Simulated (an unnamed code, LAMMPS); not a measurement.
# Glassy 63SiO2-23Al2O3-7K2O-7BaO (mol %) (146 atoms): cost and accuracy of settings, part 2 of 3

Aim: see how far forces, energy, pressure and gap of glassy 63SiO2-23Al2O3-7K2O-7BaO (mol %) (146 atoms) move when the settings change, and what each change costs. A setting counts as converged where the r.m.s. difference of forces stays under 1 % of the r.m.s. force.

unnamed code; Kohn-Sham DFT, PBE, PAW (set soft_2), plane waves.

The cell: 27 Si, 20 Al, 6 K, 3 Ba and 90 O. The quench rate of 250 K/ps far exceeds what a furnace or splat quench reaches. The network of bonds at the start is that of the classical potential that made the cell. Only the Γ point is sampled, in a cell whose shortest periodic width is 13 Å. The levels lack spin–orbit coupling.

So far. Step 4 (Dispersion D3(BJ)+ATM): Forces differ from the reference by 8.6 meV/Å r.m.s., 1.1 % of their size; the pressure by -1.8 GPa. Step 5 (Functional r2SCAN (500 eV)): Forces differ from the reference by 122 meV/Å r.m.s., 16 % of their size; the pressure by -4.5 GPa and the gap by +0.53 eV. It took 3.8 min and 9 cycles; the reference's time can't be set against it, since the two runs asked for unlike analyses.

### Step 6. Charge -1 (smearing 0.025 eV, spin polarised)

One electron is added with the atoms held, which probes the frontier levels; spin is allowed. Besides, the occupations change to fermi-dirac smearing of 0.025 eV.

This step: Kohn-Sham DFT, PBE, PAW (set soft_2), plane waves (unnamed code).

File input.yaml:

```yaml
crystal:
  lattice:
    - [12.51901, 0.0, 0.0]
    - [0.0, 12.51901, 0.0]
    - [0.0, 0.0, 12.51901]
  atoms:
    [... the 146 atom lines of step 3 ...]
total_charge: -1
kpoints:
  mp_grid: { grid: [1, 1, 1] }
hamiltonian:
  xc: pbe
scf:
  occupations: { method: fermi_dirac, width: 0.025 }
output:
  forces: true
  stress: true
  populations: true
  dos:
    method: { smearing: { sigma: 0.08 } }
    de: 0.1
    projected: { site_lists: { Al: [Al], Ba: [Ba], K: [K], O: [O], Si: [Si] } }
  eigenvalues: true
  write_density: true
  write_potential: true
  volumetric_format: npy
magnetization:
  spin_polarized: true
```

Command:

```sh
> dft run input.yaml --threads 4 --pin off --max-ram 8192MiB --backend cpu --events-out ev --progress --plain --runs-dir out
```

Numbers of over 12 decimals in the logs are rounded to 6 here.

The program printed:

```text
[...]
Crystal: 146 atoms, lattice volume = 1962.049 Å³
Basis set: ecut = 420 eV, 38401 PW (Γ), exchange–correlation on 180×180×180 points (8 copies of the dense FFT grid, shifted against one another)
Bands: 543, of which v1, the nominal top of the filled ones, is band 397 counted from 1 (396 counted from 0)
Symmetry: 1 space group operations
[...]
k-points: 1
[...]
SCF iter   1: F=—  HF=-106303.636140 eV  |F-HF|=—  |Δ(HF+E_count)|=         —  Δρ=5.31e-2 (↑5.31e-2 ↓5.31e-2)  dr2=2.54e2  dr2_m=0.00e0  M=0.000 μB ∫|m|=0.000 μB  β_m=0.30  ethr=3.10e-3  ⟨swp⟩=8.0  Hψ=2866  notcnv=0  defer=129
[...]
spin=Collinear: Resta preconditioning applied to the charge; magnetization (m = ρ↑ − ρ↓) channel mixes plain (no charge-response kernel on spin).
SCF iter   2: F=—  HF=-106247.291195 eV  |F-HF|=—  |Δ(HF+E_count)|=    5.63e1  Δρ=2.64e-2 (↑2.64e-2 ↓2.64e-2)  dr2=7.93e1  dr2_m=0.00e0  M=0.000 μB ∫|m|=0.000 μB  β_m=0.44  ethr=3.10e-3  ⟨swp⟩=3.0  Hψ=1026  notcnv=0  defer=138
SCF iter   3: F=—  HF=-106226.004414 eV  |F-HF|=—  |Δ(HF+E_count)|=    2.13e1  Δρ=1.10e-2 (↑1.10e-2 ↓1.10e-2)  dr2=1.11e1  dr2_m=0.00e0  M=0.000 μB ∫|m|=0.000 μB  β_m=0.62  ethr=3.10e-3  ⟨swp⟩=4.0  Hψ=1445  notcnv=0  defer=139
[...]
SCF iter  14: F=—  HF=-106223.882028 eV  |F-HF|=—  |Δ(HF+E_count)|=   9.92e-7  Δρ=2.16e-6 (↑2.16e-6 ↓2.10e-6)  dr2=3.16e-7  dr2_m=1.01e-9  M=0.723 μB ∫|m|=0.752 μB  β_m=0.77  ethr=1.05e-10  ⟨swp⟩=3.0  Hψ=1586  notcnv=0  defer=281
SCF iter  15: F=-106223.882028 eV  HF=-106223.882028 eV  |F-HF|=9.40e-9  |Δ(HF+E_count)|=   6.91e-8  Δρ=7.12e-7 (↑7.12e-7 ↓6.97e-7)  dr2=4.16e-8  dr2_m=3.98e-10  M=0.722 μB ∫|m|=0.752 μB  ethr=1.26e-11  ⟨swp⟩=20.5  Hψ=11065  notcnv=0
SCF 1 converged in 15 iterations: F = -106223.882028 eV  dr2 = 4.16e-8
[...]
SCF converged after 15 iterations
Magnetization: 0.7223 μB (396.8612 up, 396.1388 down)
Absolute magnetization: 0.7529 μB (∫|ρ↑−ρ↓|, with the PAW one-centre terms)
[...]
Per-site moments (μB) at R_I (Å): [(0.000284929, 0.658768), (0.000207283, 0.633529), (0.000472374, 0.658016), (0.000210834, 0.648556), (0.000621175, [...]
Free energy (F): -106223.882028 eV
[...]
Internal energy: -106223.861886 eV  (E = F + TS)
E sigma→0 (E₀):  -106223.871957 eV
Entropy (-TS):   -0.020142 eV (-0.138 meV/atom)
Fermi energy:    7.947112 eV
[...]
Σ components = -106223.882028   (vs F -106223.882028, Δ=0.00e0)
--- Forces (eV/Å), atoms counted from 1 ---
  atom   1  Si     1.18721228    -0.25721307     0.43730337
  atom   2  Si    -0.35478278    -0.93212513     1.65695651
  atom   3  Si     0.60639772     0.17470778     0.13857380
  atom   4  Si    -0.26883701    -1.21605018    -1.43453709
[...]
atom 146  O     -0.89994188     0.36813665    -0.38949303
  max |Σ_I F_I| component: 4.06e-5 eV/Å
--- Stress (GPa, compression-positive) ---
        8.443727      -0.510151       1.244395
       -0.510158       8.968082      -0.655838
        1.244388      -0.655843       7.050713
  P = ⅓ Tr σ = 8.1542 GPa (81.542 kbar)
--- Band table (eV) ---
[...]
--- Löwdin populations: 146 sites ---
  site symbol       q [e]    m [muB]
     0     Si      2.2252     0.0022
     1     Si      2.2434     0.0020
     2     Si      2.2467     0.0027
[...]
145      O      6.8178     0.0022
  spilling = 0.011412 (of n_electrons = 793.000000)
```

Run time: 5 min. Hardware: 4 threads of Arm Neoverse N1, shared host; peak memory 5.2 GiB; 17 min of CPU time.

The program notes that spin was on with no starting moments and the stability of the SCF solution was not settled.

Keys that differ from the reference: magnetization.spin_polarized = true, scf.occupations.method = "fermi_dirac", scf.occupations.width = 0.025 and total_charge = -1.

Forces differ from the reference by 80 meV/Å r.m.s., 11 % of their size. It took 2.4 times the reference's time (shared host, so rough). The charged cell sits on a uniform background, and 2 levels, counted over both spins, are partly filled, with a moment of 0.72 μB; smearing, self-interaction or a start without moments can each leave the charge so.

Read from the output:

```yaml
free_energy: -106223.8820 eV
free_energy_per_atom: -727.5608 eV/atom
scf_cycles: 15
pressure: 8.154 GPa
r_m_s_force_component: 0.7403 eV/Å
longest_force: 2.848 eV/Å
fermi_energy: 7.947 eV
levels_partly_filled_by_over_2_per_cent: 2
total_moment: 0.7223 μB
absolute_moment: 0.7529 μB
spilling_of_the_projection: 0.01141
```

Length of the force by element and coordination:

```csv
element,coordination,atoms,mean length of the force (eV/Å),spread,least,most
Al,all,20,0.929,0.418,0.350,1.78
Ba,all,3,0.571,0.123,0.404,0.695
Ba,6,1,0.615,0,0.615,0.615
Ba,8,2,0.549,0.145,0.404,0.695
K,all,6,0.325,0.215,0.0915,0.649
K,4,1,0.649,0,0.649,0.649
K,5,1,0.189,0,0.189,0.189
K,6,1,0.583,0,0.583,0.583
K,8,1,0.146,0,0.146,0.146
K,9,1,0.29,0,0.29,0.29
K,11,1,0.0915,0,0.0915,0.0915
O,all,90,1.22,0.544,0.123,2.85
O,2,32,1.15,0.505,0.324,2.37
O,3,44,1.26,0.520,0.123,2.85
O,4,13,1.26,0.696,0.446,2.80
O,5,1,1.20,0,1.20,1.20
Si,all,27,1.35,0.533,0.369,2.18
```

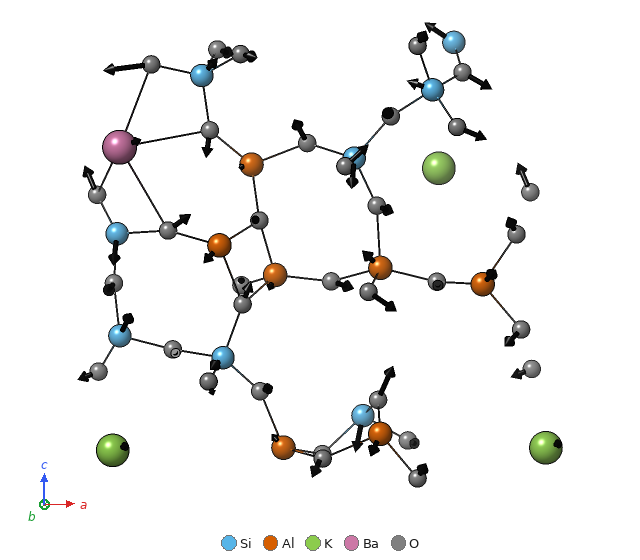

Forces as arrows; the longest in the cell is 2.85 eV/Å. Drawn is a slice 4 Å thick, seen along the normal of the ac plane. Bonds to atoms that aren't drawn are left out.

Löwdin charges by element and coordination (they lack the spilled electrons, 0.062 e an atom on average):

```csv
element,coordination,atoms,mean charge (e),spread,least,most
Al,all,20,1.35,0.0359,1.29,1.41
Ba,all,3,1.84,0.0299,1.79,1.86
Ba,6,1,1.79,0,1.79,1.79
Ba,8,2,1.86,0.004,1.85,1.86
K,all,6,0.852,0.0274,0.808,0.882
K,4,1,0.841,0,0.841,0.841
K,5,1,0.878,0,0.878,0.878
K,6,1,0.882,0,0.882,0.882
K,8,1,0.830,0,0.830,0.830
K,9,1,0.872,0,0.872,0.872
K,11,1,0.808,0,0.808,0.808
O,all,90,-0.849,0.0508,-1.01,-0.763
O,2,32,-0.820,0.0295,-0.867,-0.763
O,3,44,-0.860,0.0481,-0.999,-0.770
O,4,13,-0.879,0.0649,-1.01,-0.799
O,5,1,-0.911,0,-0.911,-0.911
Si,all,27,1.74,0.0339,1.66,1.79
```

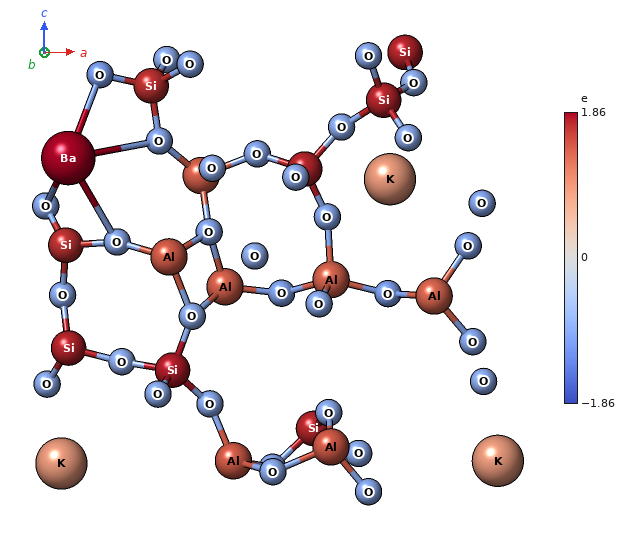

Atoms coloured by Löwdin charge. Drawn is a slice 4 Å thick, seen along the normal of the ac plane. Bonds to atoms that aren't drawn are left out.

States in the cell by windows of 1 eV, zero at the Fermi level; the larger projections on atomic orbitals stand beside the total:

```csv
from (eV),to (eV),total up,total down,O p,Si p,Al p
-14,-13,3.1,3.1,4.2,0.3,0.0
-13,-12,7.9,7.9,10.9,0.9,0.2
-12,-11,10.5,10.5,15.1,1.6,0.3
-11,-10,19.7,19.7,29.9,4.6,0.8
-10,-9,25.0,25.0,39.0,5.1,2.2
-9,-8,30.9,30.8,50.3,4.4,3.3
-8,-7,40.1,40.1,70.1,3.0,2.9
-7,-6,46.0,46.0,84.3,2.2,1.7
-6,-5,51.2,51.2,96.6,1.4,1.4
-5,-4,31.4,31.5,60.3,0.6,0.6
-4,-3,3.2,3.2,6.0,0.1,0.0
-3,-1,0.0,0.0,0.0,0.0,0.0
-1,0,1.0,0.5,0.0,0.0,0.0
0,1,3.1,2.8,0.3,0.3,0.4
1,2,12.2,12.4,1.4,1.9,2.2
2,3,15.2,15.4,2.2,3.4,4.7
3,4,25.8,25.8,4.1,9.3,10.1
4,5,39.0,38.9,6.2,15.3,13.0
```

The curve was stored every 0.100 eV, coarse against its broadening of 0.08 eV, so these counts are rough.

Between -26 and -14 eV lie 236 more states.

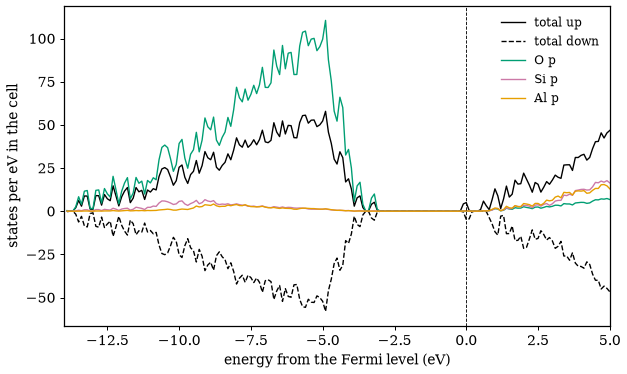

Total and projected density of states, with the broadening of the input. Down spins are drawn downwards.

The levels nearest the highest filled one (over half full), pooled over k-points and spins:

```csv
level less the highest filled one (eV),occupation
-3.74,1
-3.65,1
-3.65,1
-3.20,1
-3.20,1
0,0.861
0.0913,0.139
0.667,0
0.907,0
0.974,0
1.04,0
1.07,0
```

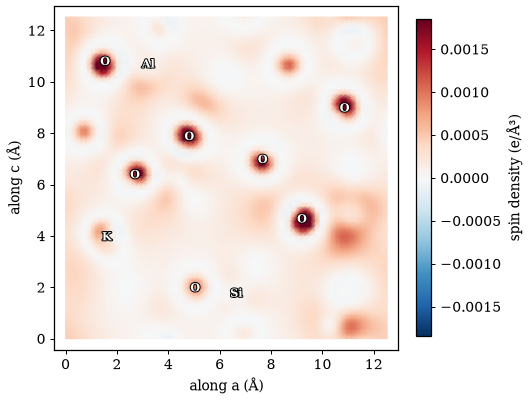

Spin density in the ac plane at fractional y = 0.178, with atoms of Si and Al and K and O within 0.2 Å of it. The map starts off the cell's origin, so that atoms lie inside it.

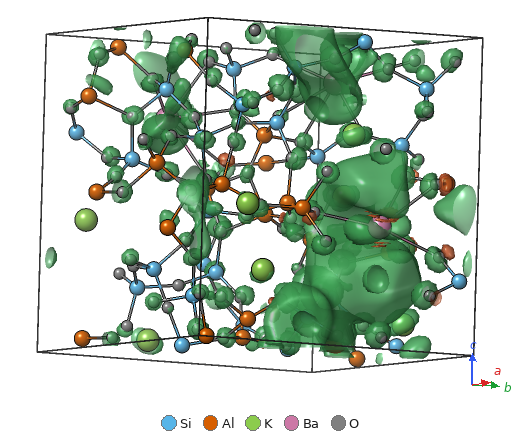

Surfaces of spin density = ±9.3e-4 e/Å³, which hold about 50 % of the integral of its size. The two colours are the two signs. Bonds to atoms that aren't drawn are left out.

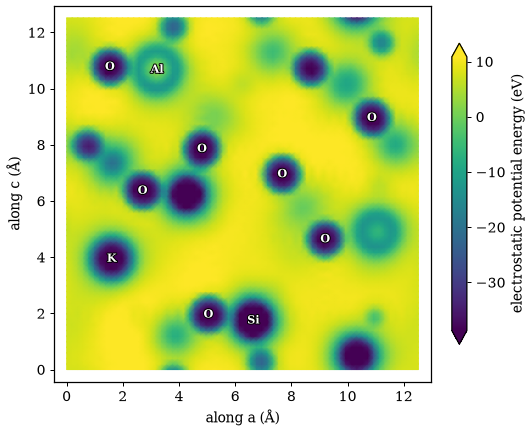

Electrostatic potential energy in the ac plane at fractional y = 0.178, with atoms of Si and Al and K and O within 0.2 Å of it. With pseudopotentials it is smooth inside the atoms' cores, unlike the true potential. The map starts off the cell's origin, so that atoms lie inside it.

### Step 7. Functional revPBE

This functional strengthens the gradient correction of exchange, which tends to weaken binding against PBE.

This step: Kohn-Sham DFT, revPBE, PAW (set soft_2), plane waves (unnamed code).

input.yaml, the sections that differ from step 6:

```yaml
hamiltonian:
  xc: revpbe
scf:
  occupations: { method: fixed }
output:
  forces: true
  stress: true
  populations: true
  dos:
    method: { smearing: { sigma: 0.1 } }
    de: 0.1
    projected: { site_lists: { Al: [Al], Ba: [Ba], K: [K], O: [O], Si: [Si] } }
  eigenvalues: true
# crystal, kpoints: as in step 6
# total_charge: removed
# magnetization: removed
```

The program printed:

```text
[...]
Crystal: 146 atoms, lattice volume = 1962.049 Å³
Basis set: ecut = 420 eV, 38401 PW (Γ), exchange–correlation on 180×180×180 points (8 copies of the dense FFT grid, shifted against one another)
Bands: 542, of which v1, the nominal top of the filled ones, is band 396 counted from 1 (395 counted from 0)
Symmetry: 1 space group operations
[...]
k-points: 1
[...]
SCF iter   1: F=—  HF=-106484.622447 eV  |F-HF|=—  |Δ(HF+E_count)|=         —  Δρ=3.62e-3  dr2=3.19e-1  ethr=1.77e-3  ⟨swp⟩=5.0  Hψ=2104  notcnv=0  defer=143
[...]
SCF iter   8: F=—  HF=-106484.604024 eV  |F-HF|=—  |Δ(HF+E_count)|=   2.53e-6  Δρ=6.29e-6  dr2=6.94e-7  ethr=6.13e-10  ⟨swp⟩=2.0  Hψ=778  notcnv=0  defer=144
SCF iter   9: F=-106484.604024 eV  HF=-106484.604024 eV  |F-HF|=5.54e-8  |Δ(HF+E_count)|=   7.22e-7  Δρ=1.85e-6  dr2=6.95e-8  ethr=1.26e-11  ⟨swp⟩=19.0  Hψ=4257  notcnv=0
SCF 1 converged in 9 iterations: F = -106484.604024 eV  dr2 = 6.95e-8
[...]
SCF converged after 9 iterations
Free energy (F): -106484.604024 eV
[...]
Internal energy: -106484.604024 eV  (E = F + TS)
E sigma→0 (E₀):  -106484.604024 eV
Fermi energy:    4.964336 eV
[...]
Σ components = -106484.604024   (vs F -106484.604024, Δ=0.00e0)
--- Forces (eV/Å), atoms counted from 1 ---
  atom   1  Si     1.13176726    -0.29989153     0.45060056
  atom   2  Si    -0.44995241    -0.98547974     1.67169872
  atom   3  Si     0.64029164     0.20165744     0.04920044
  atom   4  Si    -0.12201120    -1.33188580    -1.41361858
[...]
atom 146  O     -1.14078758     0.39817263    -0.42855173
  max |Σ_I F_I| component: 1.38e-4 eV/Å
--- Stress (GPa, compression-positive) ---
       10.919474      -0.510918       1.254141
       -0.510927      11.433106      -0.687506
        1.254132      -0.687512       9.512517
  P = ⅓ Tr σ = 10.6217 GPa (106.217 kbar)
--- Band table (eV) ---
[...]
--- Löwdin populations: 146 sites ---
  site symbol       q [e]
     0     Si      2.2063
     1     Si      2.2258
     2     Si      2.2270
[...]
145      O      6.8266
  spilling = 0.011276 (of n_electrons = 792.000000)
```

Run time: 2.1 min. Hardware: 4 threads; peak memory 3.1 GiB.

Forces differ from the reference by 43 meV/Å r.m.s., 5.7 % of their size; the pressure by +2.6 GPa and the gap by +0.18 eV.

### Step 8. Accuracy high

The program's preset is set to high. The cutoff stays at 420 eV, so this doesn't test the plane-wave basis.

This step: Kohn-Sham DFT, PBE, PAW (set soft_2), plane waves (unnamed code).

input.yaml, as its differences from that of step 7:

```diff
@@ -10,3 +10,3 @@
 hamiltonian:
-  xc: revpbe
+  xc: pbe
 scf:
@@ -22 +22,2 @@
   eigenvalues: true
+accuracy: high
```

The program printed:

```text
[...]
Crystal: 146 atoms, lattice volume = 1962.049 Å³
Basis set: ecut = 420 eV, 38401 PW (Γ), exchange–correlation on 192×192×192 points (8 copies of the dense FFT grid, shifted against one another)
Bands: 542, of which v1, the nominal top of the filled ones, is band 396 counted from 1 (395 counted from 0)
Symmetry: 1 space group operations
[...]
k-points: 1
[...]
SCF iter   1: F=—  HF=-106231.769848 eV  |F-HF|=—  |Δ(HF+E_count)|=         —  Δρ=2.05e-3  dr2=1.26e-1  ethr=1.77e-3  ⟨swp⟩=5.0  Hψ=2104  notcnv=0  defer=143
[...]
SCF iter  11: F=—  HF=-106231.775329 eV  |F-HF|=—  |Δ(HF+E_count)|=   2.94e-9  Δρ=3.03e-7  dr2=1.75e-9  ethr=1.53e-12  ⟨swp⟩=2.0  Hψ=788  notcnv=0
SCF iter  12: F=-106231.775329 eV  HF=-106231.775329 eV  |F-HF|=7.28e-11  |Δ(HF+E_count)|=  7.28e-10  Δρ=9.86e-8  dr2=2.06e-10  ethr=1.00e-12  ⟨swp⟩=4.0  Hψ=1350  notcnv=0
SCF 1 converged in 12 iterations: F = -106231.775329 eV  dr2 = 2.06e-10
[...]
SCF converged after 12 iterations
Free energy (F): -106231.775329 eV
[...]
Internal energy: -106231.775329 eV  (E = F + TS)
E sigma→0 (E₀):  -106231.775329 eV
Fermi energy:    4.814664 eV
[...]
Σ components = -106231.775329   (vs F -106231.775329, Δ=0.00e0)
--- Forces (eV/Å), atoms counted from 1 ---
  atom   1  Si     1.11848007    -0.30087262     0.44092662
  atom   2  Si    -0.44753228    -0.96280057     1.65722911
  atom   3  Si     0.63863012     0.19302192     0.04171283
  atom   4  Si    -0.12479870    -1.31670299    -1.41188716
[...]
atom 146  O     -1.06654799     0.41851014    -0.40484403
  max |Σ_I F_I| component: 4.76e-5 eV/Å
--- Stress (GPa, compression-positive) ---
        8.339566      -0.520155       1.256819
       -0.520162       8.844343      -0.710849
        1.256811      -0.710854       7.014927
  P = ⅓ Tr σ = 8.0663 GPa (80.663 kbar)
--- Band table (eV) ---
[...]
--- Löwdin populations: 146 sites ---
  site symbol       q [e]
     0     Si      2.2197
     1     Si      2.2385
     2     Si      2.2407
[...]
145      O      6.8188
  spilling = 0.011322 (of n_electrons = 792.000000)
```

Elapsed: 2.3 min, on 4 threads; peak memory 3.1 GiB; 8.2 min of CPU time.

Forces differ from the reference by 0.013 meV/Å r.m.s., 0.0017 % of their size, well within a tolerance of 1 %.

### Step 9. Cutoff 250 eV

A lower cutoff means fewer plane waves; the question is what that does to the forces. It goes from 420 to 250 eV.

input.yaml, as its differences from that of step 8:

```diff
@@ -22,2 +22,3 @@
   eigenvalues: true
-accuracy: high
+basis:
+  ecutwfc: "250 eV"
```

The program printed:

```text
Warning: basis.ecutwfc = 250 eV is below the records' recommended 420 eV, and the density's cutoff is lower with it unless basis.ecutrho_ratio is high enough to keep the records' density cutoff: compare with a run at a higher cutoff
[...]
Crystal: 146 atoms, lattice volume = 1962.049 Å³
Basis set: ecut = 250 eV, 17557 PW (Γ), exchange–correlation on 144×144×144 points (8 copies of the dense FFT grid, shifted against one another)
Bands: 542, of which v1, the nominal top of the filled ones, is band 396 counted from 1 (395 counted from 0)
Symmetry: 1 space group operations
[...]
k-points: 1
[...]
SCF iter   1: F=—  HF=-106060.779384 eV  |F-HF|=—  |Δ(HF+E_count)|=         —  Δρ=5.08e-2  dr2=1.59e1  ethr=1.77e-3  ⟨swp⟩=5.0  Hψ=1963  notcnv=0  defer=144
[...]
SCF iter  11: F=-106057.285836 eV  HF=-106057.285836 eV  |F-HF|=3.14e-9  |Δ(HF+E_count)|=   2.92e-8  Δρ=7.68e-7  dr2=1.18e-8  ethr=1.26e-11  ⟨swp⟩=21.0  Hψ=3971  notcnv=0
SCF 1 converged in 11 iterations: F = -106057.285836 eV  dr2 = 1.18e-8
[...]
SCF converged after 11 iterations
Free energy (F): -106057.285836 eV
[...]
Internal energy: -106057.285836 eV  (E = F + TS)
E sigma→0 (E₀):  -106057.285836 eV
Fermi energy:    4.829687 eV
[...]
--- Forces (eV/Å), atoms counted from 1 ---
  atom   1  Si     1.05449328    -0.40111503     0.39994735
  atom   2  Si    -0.40829393    -0.80160660     1.49493905
  atom   3  Si     0.57565836     0.21058793     0.04640844
  atom   4  Si    -0.07156321    -1.23307612    -1.33424233
  atom   5  Si    -1.43550476    -0.26178853     0.38776308
  atom   6  Si     0.55210841     0.73862407     0.17327073
  atom   7  Si     0.14945263     0.50913876    -0.24732467
  atom   8  Si     1.23314538    -0.32382282    -0.41550636
  atom   9  Si    -0.76736461    -1.17569386    -1.16134789
  atom  10  Si     0.71587511    -0.34151077    -0.88954264
  atom  11  Si    -0.51640550    -0.90498916    -0.52876926
  atom  12  Si     0.31018531    -0.73626083    -1.42554528
  atom  13  Si     0.05948325     0.07408528     1.90136817
  atom  14  Si    -0.02218404     0.31119631    -0.02341084
[...]
atom 145  O     -0.70464674     0.00386973    -0.41980531
  atom 146  O     -1.20394527     0.35604267    -0.36997723
  max |Σ_I F_I| component: 8.31e-4 eV/Å
--- Stress (GPa, compression-positive) ---
       10.558351      -0.473445       1.239813
       -0.473453      11.231562      -0.683690
        1.239803      -0.683696       9.240667
  P = ⅓ Tr σ = 10.3435 GPa (103.435 kbar)
--- Band table (eV) ---
[...]
--- Löwdin populations: 146 sites ---
  site symbol       q [e]
     0     Si      2.1839
     1     Si      2.2043
     2     Si      2.2052
[...]
145      O      6.8507
  spilling = 0.009864 (of n_electrons = 792.000000)
```

Wall time 72 s (4 threads); peak memory 1.6 GiB; 4 min of CPU time.

The program notes that the cutoff lies under the one recommended for these potentials.

Forces differ from the reference by 133 meV/Å r.m.s., 18 % of their size, far over a tolerance of 1 %; the energy by +1195 meV/atom, the pressure by +2.3 GPa and the gap by -0.099 eV. The setting is coarser than the default on purpose.

(Part 2 of 3 ends here.)

[Logs are printed without paths, hosts, clocks, repeated set-up lines and the standing remarks that a program may print on its own settings, such as how far it seeks lower states.]

[Hosts, paths, dates, database ids (printed as entryN), source tags and the programs' standing remarks are cut or masked in the printed files.]
